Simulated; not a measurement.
# Mn3N: a trial structure relaxed

Aim: relax Mn3N from this start, Li3N type (P6/mmm, No. 191), and see where it ends.

Method: DFT PBE, scalar-relativistic, plane waves, PAW.

**1. The system as given**

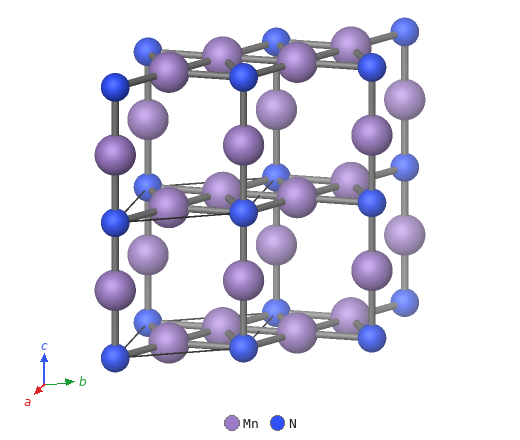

The starting structure, seen slightly off an axis (manganese light purple, nitrogen blue). 1×2×2 cells are drawn. Atoms on the faces are drawn again on the opposite ones.

As a file:

```cif
data_structure
_symmetry_space_group_name_H-M 'P 1'
_symmetry_Int_Tables_number 1
_cell_length_a 3.7521
_cell_length_b 3.7521
_cell_length_c 3.9599
_cell_angle_alpha 90.000
_cell_angle_beta 90.000
_cell_angle_gamma 120.000
_cell_volume 48.28
loop_
_atom_site_label
_atom_site_type_symbol
_atom_site_fract_x
_atom_site_fract_y
_atom_site_fract_z
_atom_site_occupancy
Mn1 Mn 0.00000 0.00000 0.50000 1
Mn2 Mn 0.33333 0.66667 0.00000 1
Mn3 Mn 0.66667 0.33333 0.00000 1
N1 N 0.00000 0.00000 0.00000 1
```

**2. Probe: one point at the start**

input.yaml reads:

```yaml
crystal:
  lattice:
    - [3.7520566157, 0.0, 0.0]
    - [-1.8760283079, 3.2493763457, 0.0]
    - [0.0, 0.0, 3.959906403]
  atoms:
    - { symbol: Mn, position: [0.0, 0.0, 0.5], spin: 4.0 }
    - { symbol: Mn, position: [0.3333333333, 0.6666666667, 0.0], spin: 4.0 }
    - { symbol: Mn, position: [0.6666666667, 0.3333333333, 0.0], spin: 4.0 }
    - { symbol: "N", position: [0.0, 0.0, 0.0] }
basis:
  ecutwfc: 420
kpoints:
  mp_grid: { grid: [6, 6, 4] }
hamiltonian:
  xc: pbe
scf:
  occupations: { method: gaussian, width: 0.1 }
  lower_state_search: "off"
output:
  forces: true
  stress: true
  eigenvalues: true
  populations: true
magnetization:
  spin_polarized: true
```

Run with:

```bash
> dft run input.yaml --threads 1 --pin off --max-ram 2560MiB --backend cpu --events-out ev --progress --plain --runs-dir out
```

Output, cut to the lines that bear on the results:

```text
[...]
SCF converged after 21 iterations
an eigenvalue changed by more than its tolerance at an iteration that met the thresholds in force, so the SCF went on 1 time: the last check found none over its tolerance
Magnetization: 2.0031 μB (26.0016 up, 23.9984 down)
Absolute magnetization: 4.9373 μB (∫|ρ↑−ρ↓|, with the PAW one-centre terms)
Spin contamination: 1.3246 ħ² per cell (⟨S²⟩ above its minimum at these occupations)
Per-site moments (μB) at R_I (Å): [(2.9123101488158816, 0.8167306956187501), (-0.5732231108116612, 0.893578495058379), (-0.5732231108116612, 0.893578495058379), (-0.03262253302067394, 0.8167306956187501)]
Free energy (F): -12078.952579 eV
[...]
E sigma→0 (E₀):  -12078.943050 eV
Entropy (-TS):   -0.019059 eV (-4.765 meV/atom)
Fermi energy:    15.140461 eV
[...]
--- Forces (eV/Å), atoms counted from 1 ---
  atom   1  Mn     0.00000000    -0.00000000     0.00000000
  atom   2  Mn     0.00000000    -0.00000000     0.00000000
  atom   3  Mn     0.00000000     0.00000000    -0.00000000
  atom   4  N     -0.00000000    -0.00000000     0.00000000
[...]
--- Stress (GPa, compression-positive) ---
       -8.672779       0.000000      -0.000000
        0.000000      -8.672779      -0.000000
       -0.000000      -0.000000     -14.465367
  P = ⅓ Tr σ = -10.6036 GPa (-106.036 kbar)
--- Band table (eV; the first three rows and the last of 42) ---
[...]
--- Löwdin populations: 4 sites ---
  site symbol       q [e]    m [muB]
     0     Mn     14.3725     3.4495
     1     Mn     14.6223    -0.7044
     2     Mn     14.6223    -0.7044
     3      N      5.8963    -0.0311
  spilling = 0.009733 (of n_electrons = 50.000000)
```

Wall time 12 s (1 thread of Arm Neoverse V1, shared host); peak memory 0.34 GiB.

Site by site:

```csv
atom,moment in the atom's sphere (μB),Löwdin electrons
Mn1,2.91,14.37
Mn2,-0.57,14.62
Mn3,-0.57,14.62
N4,-0.03,5.90
```

The Löwdin counts miss 0.49 of the 50 electrons, which the atomic orbitals do not span, so they are no charges.

Read-out: pressure -10.6 GPa, largest force 0.00 eV/Å, gap on this mesh none (metal). Stress or forces are large, so a loose relaxation on a coarse mesh comes first.

**3. A loose first relaxation**

input.yaml reads:

```yaml
crystal:
  lattice:
    - [3.7520566157, 0.0, 0.0]
    - [-1.8760283079, 3.2493763457, 0.0]
    - [0.0, 0.0, 3.959906403]
  atoms:
    - { symbol: Mn, position: [0.0, 0.0, 0.5], spin: 3.2 }
    - { symbol: Mn, position: [0.3333333333, 0.6666666667, 0.0], spin: -0.63 }
    - { symbol: Mn, position: [0.6666666667, 0.3333333333, 0.0], spin: -0.63 }
    - { symbol: "N", position: [0.0, 0.0, 0.0] }
basis:
  ecutwfc: 420
kpoints:
  mp_grid: { grid: [6, 6, 4] }
hamiltonian:
  xc: pbe
scf:
  occupations: { method: gaussian, width: 0.1 }
  lower_state_search: "off"
output:
  forces: true
  stress: true
  eigenvalues: true
  populations: true
magnetization:
  spin_polarized: true
relax:
  adjacent_minimum: "off"
  f_tol: 0.04
  max_steps: 70
  cell: { stress_tol: 0.4 }
```

Run with:

```bash
> dft run input.yaml --threads 1 --pin off --max-ram 2560MiB --backend cpu --events-out ev --progress --plain --runs-dir out
```

Output:

```text
Warning: RAYON_NUM_THREADS=1 ignored (pool sized by the plan → 1); use --threads N
Engine: dft, aarch64-unknown-linux-gnu
Pseudopotentials: kind: paw
Pseudopotential: Mn, paw, valence charge 15, recommended cutoff 420 eV (normal), Mn.paw
Pseudopotential: N, paw, valence charge 5, recommended cutoff 420 eV (normal), N.paw
Functional definition: PBE
  parameter kappa = 0.804
  parameter beta = 0.06672455060314922
  exchange = pbe_x(kappa = kappa, mu = beta*pi^2/3)
  correlation = pbe_c(beta = beta)
Crystal: 4 atoms, lattice volume = 48.279 Å³
Basis set: ecut = 420 eV, 925 PW (Γ), exchange–correlation on 54×54×54 points (8 copies of the dense FFT grid, shifted against one another)
Bands: 33, of which v1, the nominal top of the filled ones, is band 25 counted from 1 (24 counted from 0)
Symmetry: 24 space group operations
Space group: P6/mmm (ITA 191), of the structure as read, at distance tolerance 3.6e-5 Å
Magnetic group: BNS 191.233 (UNI 1463), of the structure as read, at distance tolerance 3.6e-5 Å
k-points: 21 of 144
Non-local potential: Mn, projectors of the file, l = 0: 3, l = 1: 2, l = 2: 3, l = 3: 1
Non-local potential: N, projectors of the file, l = 0: 2, l = 1: 2, l = 2: 1
PAW form: soft (Blöchl's): semilocal exchange-correlation on the pseudo side does not see the compensation charge
PAW one-centre angular grid: Mn, 590 points (default); XC on 64 Gauss nodes
PAW one-centre angular grid: N, 110 points (default); XC on 64 Gauss nodes
Initial density: superposition of atomic densities (chi_scale 0.1, normalization cell, long waves kept (reshape's long-wave potential 0.01 eV rms))
Starting moments: Σ|m| = 4.46 μB on 3 of 4 sites
Initial wavefunctions: pseudopotential atomic-orbital guess
Functional: x = pbe(κ = 0.804, μ = 0.2195149727645171), c = pbe(β = 0.06672455060314922)
SCF iter   1: F=—  HF=-12080.659867 eV  |F-HF|=—  |Δ(HF+E_count)|=         —  Δρ=1.15e-1 (↑8.48e-2 ↓1.15e-1)  dr2=2.37e1  dr2_m=4.01e-1  M=1.642 μB ∫|m|=4.901 μB  β_m=1.00  ethr=3.10e-3  ⟨swp⟩=3.5  Hψ=4344  notcnv=0
preconditioner: auto → Kerker (q_TF=auto, 2.744 Å⁻¹)  [metal: Δε(μ)=0.004 eV  Ē_g=5.673 eV  σ=0.100 eV  W_gap=0.02  n_scr=20 (ndim 8)  ℏωp=27.3 eV  f_vac=0.000  D(μ)=4.40/eV (n_scr^D=58)]
spin=Collinear: Kerker preconditioning applied to the charge; magnetization (m = ρ↑ − ρ↓) channel mixes plain (no charge-response kernel on spin).
SCF iter   2: F=—  HF=-12080.012847 eV  |F-HF|=—  |Δ(HF+E_count)|=   6.47e-1  Δρ=1.44e-1 (↑7.40e-2 ↓1.44e-1)  dr2=2.12e1  dr2_m=7.20e-1  M=1.720 μB ∫|m|=3.591 μB  β_m=0.30  ethr=3.10e-3  ⟨swp⟩=3.1  Hψ=3076  notcnv=0  defer=56
SCF iter   3: F=—  HF=-12079.156816 eV  |F-HF|=—  |Δ(HF+E_count)|=   8.56e-1  Δρ=4.42e-2 (↑2.31e-2 ↓4.42e-2)  dr2=3.43e0  dr2_m=1.26e-1  M=1.883 μB ∫|m|=4.863 μB  β_m=1.00  ethr=3.10e-3  ⟨swp⟩=3.0  Hψ=2948  notcnv=0  defer=61
SCF iter   4: F=—  HF=-12078.942437 eV  |F-HF|=—  |Δ(HF+E_count)|=   2.14e-1  Δρ=1.53e-2 (↑1.19e-2 ↓1.53e-2)  dr2=6.90e-1  dr2_m=1.24e-2  M=1.946 μB ∫|m|=4.949 μB  β_m=1.00  ethr=3.10e-3  ⟨swp⟩=2.0  Hψ=1718  notcnv=0  defer=54
SCF iter   5: F=—  HF=-12078.919209 eV  |F-HF|=—  |Δ(HF+E_count)|=   2.32e-2  Δρ=2.73e-2 (↑1.08e-2 ↓2.73e-2)  dr2=8.26e-1  dr2_m=3.62e-2  M=1.960 μB ∫|m|=4.676 μB  β_m=0.30  ethr=1.38e-3  ⟨swp⟩=2.9  Hψ=2285  notcnv=0  defer=53
SCF iter   6: F=—  HF=-12078.917820 eV  |F-HF|=—  |Δ(HF+E_count)|=   1.39e-3  Δρ=5.71e-3 (↑3.44e-3 ↓5.71e-3)  dr2=3.42e-2  dr2_m=2.40e-3  M=1.980 μB ∫|m|=4.816 μB  β_m=0.30  ethr=1.38e-3  ⟨swp⟩=2.0  Hψ=1747  notcnv=0  defer=55
SCF iter   7: F=—  HF=-12078.931994 eV  |F-HF|=—  |Δ(HF+E_count)|=   1.42e-2  Δρ=5.96e-3 (↑3.60e-3 ↓5.96e-3)  dr2=4.29e-2  dr2_m=1.56e-3  M=1.983 μB ∫|m|=4.879 μB  β_m=1.00  ethr=6.85e-5  ⟨swp⟩=2.0  Hψ=1884  notcnv=0  defer=56
SCF iter   8: F=—  HF=-12078.938903 eV  |F-HF|=—  |Δ(HF+E_count)|=   6.91e-3  Δρ=3.61e-3 (↑2.14e-3 ↓3.61e-3)  dr2=1.81e-2  dr2_m=4.80e-4  M=1.991 μB ∫|m|=4.899 μB  β_m=1.00  ethr=6.85e-5  ⟨swp⟩=2.0  Hψ=1584  notcnv=0  defer=56
SCF iter   9: F=—  HF=-12078.943943 eV  |F-HF|=—  |Δ(HF+E_count)|=   5.04e-3  Δρ=9.56e-4 (↑9.56e-4 ↓5.41e-4)  dr2=5.15e-4  dr2_m=1.15e-4  M=1.995 μB ∫|m|=4.896 μB  β_m=0.30  ethr=3.62e-5  ⟨swp⟩=1.1  Hψ=1346  notcnv=0  defer=56
SCF iter  10: F=—  HF=-12078.947763 eV  |F-HF|=—  |Δ(HF+E_count)|=   3.82e-3  Δρ=9.90e-4 (↑9.90e-4 ↓6.37e-4)  dr2=6.60e-4  dr2_m=1.51e-4  M=1.996 μB ∫|m|=4.897 μB  β_m=0.30  ethr=1.03e-6  ⟨swp⟩=2.0  Hψ=2396  notcnv=0  defer=56
SCF iter  11: F=—  HF=-12078.949913 eV  |F-HF|=—  |Δ(HF+E_count)|=   2.15e-3  Δρ=7.95e-4 (↑7.95e-4 ↓5.99e-4)  dr2=1.26e-4  dr2_m=1.83e-4  M=1.998 μB ∫|m|=4.903 μB  β_m=0.30  ethr=1.03e-6  ⟨swp⟩=1.8  Hψ=1588  notcnv=0  defer=56
SCF iter  12: F=—  HF=-12078.951124 eV  |F-HF|=—  |Δ(HF+E_count)|=   1.21e-3  Δρ=7.07e-4 (↑6.57e-4 ↓7.07e-4)  dr2=7.81e-6  dr2_m=2.04e-4  M=2.000 μB ∫|m|=4.909 μB  β_m=1.00  ethr=2.52e-7  ⟨swp⟩=2.0  Hψ=2362  notcnv=0  defer=56
SCF iter  13: F=—  HF=-12078.951483 eV  |F-HF|=—  |Δ(HF+E_count)|=   3.59e-4  Δρ=2.51e-4 (↑2.34e-4 ↓2.51e-4)  dr2=3.98e-6  dr2_m=2.47e-5  M=2.001 μB ∫|m|=4.914 μB  β_m=1.00  ethr=1.56e-8  ⟨swp⟩=2.1  Hψ=2432  notcnv=0  defer=56
SCF iter  14: F=—  HF=-12078.951865 eV  |F-HF|=—  |Δ(HF+E_count)|=   3.83e-4  Δρ=1.39e-4 (↑1.39e-4 ↓1.37e-4)  dr2=7.72e-6  dr2_m=7.12e-6  M=2.002 μB ∫|m|=4.917 μB  β_m=0.30  ethr=7.95e-9  ⟨swp⟩=2.2  Hψ=2418  notcnv=0  defer=56
Mixer restart at iter 14: flushing history
spin-set hold released at iteration 14 (site moments contracting): the magnetisation degrees of freedom join the quasi-Newton model from the next iteration; the mixer history was flushed
SCF iter  15: F=—  HF=-12078.952141 eV  |F-HF|=—  |Δ(HF+E_count)|=   2.76e-4  Δρ=2.59e-4 (↑1.88e-4 ↓2.59e-4)  dr2=3.66e-6  dr2_m=2.18e-5  M=2.003 μB ∫|m|=4.920 μB  β_m=0.60  ethr=7.95e-9  ⟨swp⟩=2.0  Hψ=2393  notcnv=0  defer=56
SCF iter  16: F=—  HF=-12078.952507 eV  |F-HF|=—  |Δ(HF+E_count)|=   3.66e-4  Δρ=6.28e-4 (↑6.28e-4 ↓4.31e-4)  dr2=5.24e-4  dr2_m=1.40e-5  M=2.005 μB ∫|m|=4.926 μB  β_m=0.54  ethr=7.32e-9  ⟨swp⟩=2.9  Hψ=2858  notcnv=0  defer=56
SCF iter  17: F=—  HF=-12078.952483 eV  |F-HF|=—  |Δ(HF+E_count)|=   2.42e-5  Δρ=5.37e-4 (↑6.52e-5 ↓5.37e-4)  dr2=2.07e-4  dr2_m=2.83e-5  M=2.005 μB ∫|m|=4.933 μB  β_m=0.56  ethr=7.32e-9  ⟨swp⟩=2.9  Hψ=2639  notcnv=0  defer=56
SCF iter  18: F=—  HF=-12078.952480 eV  |F-HF|=—  |Δ(HF+E_count)|=   2.50e-6  Δρ=2.41e-4 (↑6.32e-5 ↓2.41e-4)  dr2=3.49e-5  dr2_m=7.31e-6  M=2.004 μB ∫|m|=4.934 μB  β_m=0.52  ethr=7.32e-9  ⟨swp⟩=2.1  Hψ=2390  notcnv=0  defer=56
SCF iter  19: F=—  HF=-12078.952579 eV  |F-HF|=—  |Δ(HF+E_count)|=   9.89e-5  Δρ=6.37e-5 (↑2.52e-5 ↓6.37e-5)  dr2=2.01e-6  dr2_m=7.68e-7  M=2.004 μB ∫|m|=4.934 μB  β_m=0.76  ethr=7.32e-9  ⟨swp⟩=2.0  Hψ=2155  notcnv=0  defer=56
SCF iter  20: F=—  HF=-12078.952579 eV  |F-HF|=—  |Δ(HF+E_count)|=   1.06e-7  Δρ=2.23e-5 (↑1.87e-5 ↓2.23e-5)  dr2=1.65e-7  dr2_m=1.63e-7  M=2.004 μB ∫|m|=4.934 μB  β_m=0.88  ethr=4.02e-9  ⟨swp⟩=1.5  Hψ=1449  notcnv=0  defer=56
SCF iter  21: F=—  HF=-12078.952579 eV  |F-HF|=—  |Δ(HF+E_count)|=   7.20e-8  Δρ=1.53e-5 (↑3.81e-6 ↓1.53e-5)  dr2=1.36e-7  dr2_m=2.19e-8  M=2.003 μB ∫|m|=4.935 μB  β_m=0.88  ethr=2.00e-10  ⟨swp⟩=8.9  Hψ=5403  notcnv=0
SCF iter  22: F=-12078.952579 eV  HF=-12078.952579 eV  |F-HF|=2.04e-8  |Δ(HF+E_count)|=   8.22e-9  Δρ=4.78e-6 (↑3.13e-6 ↓4.78e-6)  dr2=2.41e-8  dr2_m=1.13e-9  M=2.003 μB ∫|m|=4.935 μB  ethr=2.00e-10  ⟨swp⟩=2.5  Hψ=4282  notcnv=0
SCF 1 converged in 22 iterations: F = -12078.952579 eV  dr2 = 2.41e-8
relax step   1: F+E_penalty+E_count = -12078.95257905 eV  Δ(F+E_penalty+E_count) = +0.000e0 eV  max|allowed force component| = 1.989e-16 eV/Å  Δτ_max = 0.0000 Å  P = -10.603 GPa  Ω = 48.279 Å³  (22 SCF iters, dr2 threshold 1.00e-7 eV, accepted)
[... from here on, the SCF cycles and remarks between the steps are left out ...]
relax step   2: F+E_penalty+E_count = -12079.06034197 eV  Δ(F+E_penalty+E_count) = -1.078e-1 eV  max|allowed force component| = 3.701e-16 eV/Å  Δτ_max = 0.0000 Å  P = -5.343 GPa  Ω = 46.473 Å³  energy of the carried Pulay correction = +2.629e-3 eV  (10 SCF iters, dr2 threshold 4.00e-7 eV, accepted)
relax step   3: F+E_penalty+E_count = -12079.09993962 eV  Δ(F+E_penalty+E_count) = -3.960e-2 eV  max|allowed force component| = 2.220e-16 eV/Å  Δτ_max = 0.0000 Å  P = +1.438 GPa  Ω = 44.500 Å³  energy of the carried Pulay correction = +5.681e-3 eV  (12 SCF iters, dr2 threshold 4.00e-7 eV, accepted)
relax step   4: F+E_penalty+E_count = -12079.10170539 eV  Δ(F+E_penalty+E_count) = -1.766e-3 eV  max|allowed force component| = 2.452e-16 eV/Å  Δτ_max = 0.0000 Å  P = -0.118 GPa  Ω = 44.914 Å³  energy of the carried Pulay correction = +5.029e-3 eV  (9 SCF iters, dr2 threshold 4.00e-7 eV, accepted)
relax step   5: F+E_penalty+E_count = -12079.09816943 eV  Δ(F+E_penalty+E_count) = +3.536e-3 eV  max|allowed force component| = 2.729e-16 eV/Å  Δτ_max = 0.0000 Å  P = -0.222 GPa  Ω = 44.914 Å³  stress off target by 4.39e-1 GPa  SCF on the basis re-selected at this cell (its energy is not comparable with the rows above)  (7 SCF iters)
relax step   6: F+E_penalty+E_count = -12079.09834373 eV  Δ(F+E_penalty+E_count) = -1.743e-4 eV  max|allowed force component| = 1.712e-16 eV/Å  Δτ_max = 0.0000 Å  P = +0.004 GPa  Ω = 44.852 Å³  energy of the carried Pulay correction = +9.704e-5 eV  (7 SCF iters, dr2 threshold 4.00e-7 eV, accepted)
relax step   7: F+E_penalty+E_count = -12079.09821506 eV  Δ(F+E_penalty+E_count) = +1.287e-4 eV  max|allowed force component| = 1.712e-16 eV/Å  Δτ_max = 0.0000 Å  P = +0.001 GPa  Ω = 44.852 Å³  stress off target by 3.08e-3 GPa  SCF on the basis re-selected at this cell (its energy is not comparable with the rows above)  (4 SCF iters)
basis re-selected at this cell: Δ(F+E_penalty+E_count) = +1.287e-4 eV, ΔP = -0.002 GPa vs the last step (what re-selecting the basis moved, of the pressure what is left beyond the Pulay correction that the steps carried, after the strain that the cell walked since its last selection, with what the two solves' SCF thresholds leave and, on support functions, any second-order correction that the steps lacked; it is no measure of the basis error at this ecutwfc). This SCF's stress stands 3.08e-3 GPa from its target on what of the cell is left free (relax.cell.stress_tol is 4.00e-1 GPa) and its largest allowed force component is 1.71e-16 eV/Å (relax.f_tol is 4.00e-2 eV/Å): within both
SCF converged after 4 iterations
Magnetization: 1.8356 μB (25.9178 up, 24.0822 down)
Absolute magnetization: 4.3499 μB (∫|ρ↑−ρ↓|, with the PAW one-centre terms)
Spin contamination: 1.0858 ħ² per cell (⟨S²⟩ above its minimum at these occupations)
Per-site moments (μB) at R_I (Å): [(2.531843673984159, 0.7781440435999919), (-0.4913571466965635, 0.8823844208753817), (-0.4913571466965638, 0.8823844208753817), (-0.016720785616451076, 0.7781440435999919)]
Free energy (F): -12079.098215 eV
Harris-Foulkes:  -12079.098215 eV  (|F-HF|=5.18e-10)
Internal energy: -12079.080756 eV  (E = F + TS)
E sigma→0 (E₀):  -12079.089486 eV
Entropy (-TS):   -0.017459 eV (-4.365 meV/atom)
Fermi energy:    16.470847 eV
--- Per-component energies (eV) ---
  E_band       = -634.511661
  E_kinetic    = 1056.814148
  E_local      = -6095.220114  (includes V_loc(G=0)·N_el)
  E_nonlocal   = 772.565828
  E_hartree    = 2533.240992
  E_xc         = -402.746925
  E_vxc        = -515.311253  (∫ρ·V_xc dr)
  E_paw        = -4029.786760  (= ΣΔE_a)
  E_vpaw       = -919.840539  (= ΣTr[D̂ρ^β])
  E_aug_tail   = 0.000067  (compensation charges beyond the density's cutoff)
  E_ewald      = -5913.947992
  E_smearing   = -0.017459  (= −TS)
  E_closure    = 0.000000  (closes the sum)
  Σ components = -12079.098215   (vs F -12079.098215, Δ=0.00e0)
--- Forces (eV/Å), atoms counted from 1 ---
  atom   1  Mn    -0.00000000     0.00000000     0.00000000
  atom   2  Mn    -0.00000000     0.00000000    -0.00000000
  atom   3  Mn     0.00000000     0.00000000     0.00000000
  atom   4  N     -0.00000000    -0.00000000     0.00000000
  max |Σ_I F_I| component: 5.55e-17 eV/Å
--- Stress (GPa, compression-positive) ---
        0.003076       0.000000      -0.000000
        0.000000       0.003076       0.000000
       -0.000000       0.000000      -0.001861
  P = ⅓ Tr σ = 0.0014 GPa (0.014 kbar)
--- Band table (eV; the first three rows and the last of 42) ---
  k-point 0 ↑: bands = ["-64.6198", "-62.8746", "-62.4832", "-33.3875", "-33.3775", "-33.3775", "-32.1233", "-32.1233", "-31.3772", "-31.1548", "-31.1548", "-31.1051", "-0.7882", "9.7197", "9.7197", "10.9653", "11.6661", "13.6307", "13.6307", "13.7877", "13.7877", "14.6324", "14.6324", "14.9109", "15.2084", "15.2084", "17.0720", "17.4043", "17.4043", "17.9470", "19.6144", "19.6144", "22.8738"]
[... 3 lines left out ...]
--- Relaxed structure (5 steps of the walk, 5 accepted, 2 SCFs on fresh bases) ---
  F+E_penalty+E_count = -12079.09821506 eV   max|allowed force component| = 1.712e-16 eV/Å   (the final SCF, on the basis selected at the relaxed cell)
  cell:  # Å, volume = 44.8524 Å³
    - [3.7050536939718817, 2.850588177280128e-11, 1.984533475420519e-34]
    - [-1.8525268470106278, 3.2086706213507723, -2.7615990256961546e-35]
    - [1.7453909551224489e-34, 8.726954775612244e-35, 3.772819605333295]
  atoms:
    - { symbol: Mn, position: [6.807700336022363e-35, 5.556633429311187e-36, 0.4999999999999999] }
    - { symbol: Mn, position: [0.3333333333333333, 0.6666666666666667, -1.997596032103349e-35] }
    - { symbol: Mn, position: [0.6666666666666667, 0.3333333333333333, 2.2073693423896124e-35] }
    - { symbol: N, position: [1.0890595325828719e-35, 1.7904707718521403e-35, 1.9287270585376698e-35] }
--- Löwdin populations: 4 sites ---
  site symbol       q [e]    m [muB]
     0     Mn     14.4496     3.0759
     1     Mn     14.6196    -0.6096
     2     Mn     14.6196    -0.6096
     3      N      5.8444    -0.0138
  spilling = 0.009338 (of n_electrons = 50.000000)
```

It took 41 s on 1 thread of Arm Neoverse V1, shared host; peak memory 0.35 GiB.

Step by step:

```csv
step,E - E(step 1) (eV/cell),largest force component (eV/Å),pressure (GPa),volume (Å³)
1,0.0000,0.0000,-10.60,48.28
2,-0.1078,0.0000,-5.34,46.47
3,-0.1474,0.0000,1.44,44.50
4,-0.1491,0.0000,-0.12,44.91
5,-0.1456,0.0000,-0.22,44.91
6,-0.1458,0.0000,0.00,44.85
7,-0.1456,0.0000,0.00,44.85
```

Step 1 is the start. Steps 5, 7 each repeat the geometry before them on a plane-wave basis chosen anew, so the energy can jump there without any move.

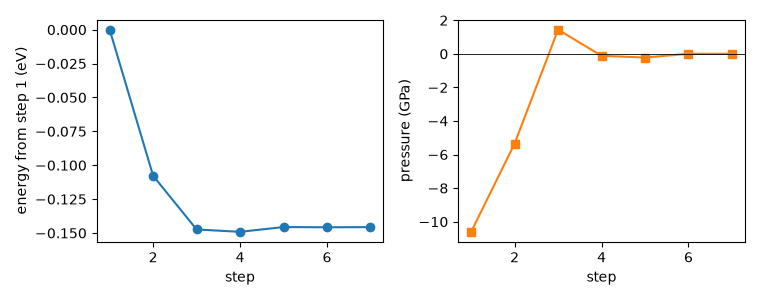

Energy and pressure along the relaxation.

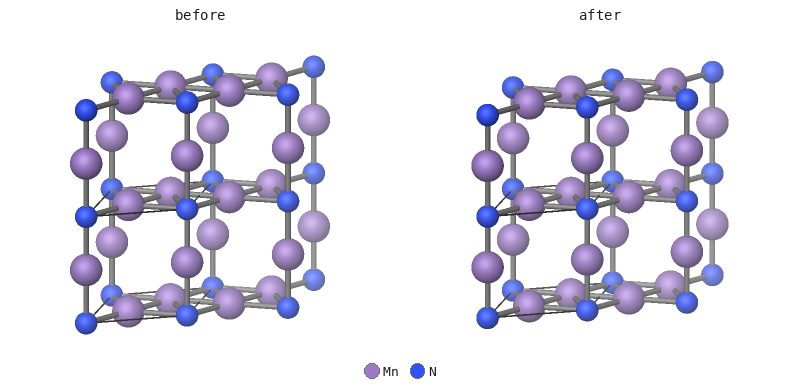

The structure before (left) and after (right) the relaxation, drawn at the same scale.

|  | before | after | change |
| --- | --- | --- | --- |
| a (Å) | 3.752 | 3.705 | -1.3 % |
| b (Å) | 3.752 | 3.705 | -1.3 % |
| c (Å) | 3.960 | 3.773 | -4.7 % |
| volume (Å³/atom) | 12.07 | 11.21 | -7.1 % |
| shortest distance (Å) | 1.980 | 1.886 | -4.7 % |
| space group (0.01 Å) | P6/mmm | P6/mmm | same |

Forces and stress were held to the start's 24 operations: a distortion of lower symmetry was not tested.

Site by site:

```csv
atom,moment in the atom's sphere (μB),Löwdin electrons
Mn1,2.53,14.45
Mn2,-0.49,14.62
Mn3,-0.49,14.62
N4,-0.02,5.84
```

The Löwdin counts miss 0.47 of the 50 electrons, which the atomic orbitals do not span, so they are no charges.

[end of part 1 of 2]
